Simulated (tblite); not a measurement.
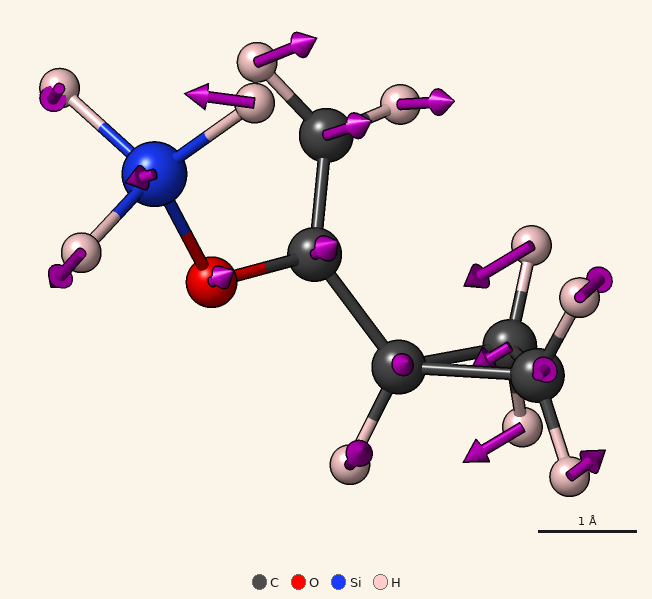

A relaxation of C₅H₁₀OSi. The starting structure is drawn; purple arrows show the displacements, at their true length. The two geometries are superimposed by the best rigid fit.

A ball-and-stick model, seen from a free direction.

Method: tblite 0.8.0, GFN2-xTB geometry optimisation, gas phase. 

> Atoms of which element are displaced furthest, and by how much?

Hydrogen: up to 0.95 Å, against 0.69 Å for carbon.

> What happened in the run?

The energy falls by 0.598 eV in 152 geometry steps. The largest move after the best rigid fit is that of an H atom, 0.95 Å. By element the largest moves are H 0.95 Å, C 0.69 Å, Si 0.37 Å, O 0.35 Å. Among the contacts that change: O–Si 1.707 → 1.624 Å, C–O 1.425 → 1.354 Å, C–H 1.128 → 1.079 Å, H–Si 1.491 → 1.454 Å. Among the angles between lasting bonds that change: C–O–Si 124.1° → 134.0°, O–Si–H 106.3° → 98.9°, H–Si–H 106.1° → 113.2°. Among other motions, torsion angles change about C–C by about 35°, C–O by about 35°. The run took 0.98 s on 1 thread of Arm Neoverse V1, with other jobs on the host.
